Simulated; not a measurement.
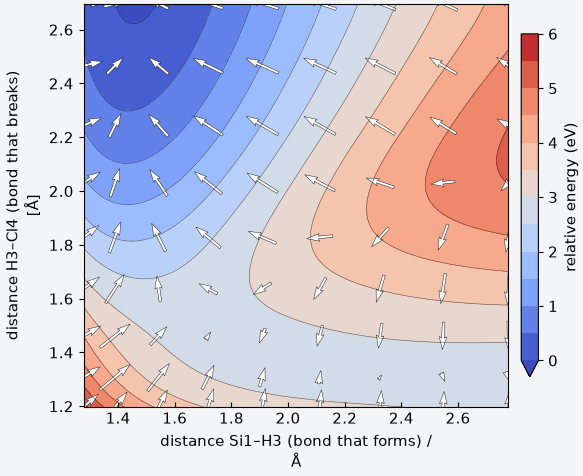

Energy landscape of the reacting system Cl2H2Si (fragments ClHSi + ClH where the first distance is long, Cl₂H₂Si where the second is long). Coordinates scanned: (1) distance Si1–H3 (bond that forms); (2) distance H3–Cl4 (bond that breaks). Relaxed at each point: all other coordinates. The scan uses a 9 × 9 grid. Points are written as (first, second). Energies are in eV, from the lowest grid point. The reference is spin-restricted, so regions where a bond is pulled apart into radicals lie too high. Theory: RKS r2SCAN-D4/def2-SVP.

Drawn: filled contours, arrows along the force (downhill), their lengths compressed. Between grid points the surface is interpolated. 

### Summarise what can be read from the map.

The lowest grid point is at (1.389 Å, 2.697 Å). It lies at the edge of the scanned range, so the true minimum may lie outside. The highest grid point, (1.278 Å, 1.197 Å), lies 5.65 eV above the lowest. On the interpolated surface the lowest path from the side where the first distance is long, (2.778 Å, 1.308 Å), to the side where the second distance is long, about (1.47 Å, 2.70 Å), has its top at (1.718 Å, 1.462 Å), about 0.084 eV above the start and 2.9 eV above the end.

Each point was launched as `dft run input.yaml --threads 1 --pin off --max-ram 2560MiB --backend cpu --events-out ev --progress --plain --runs-dir out`. Time for the 81 points that were run: 21 min on 1 thread of Arm Neoverse N1 (shared host).
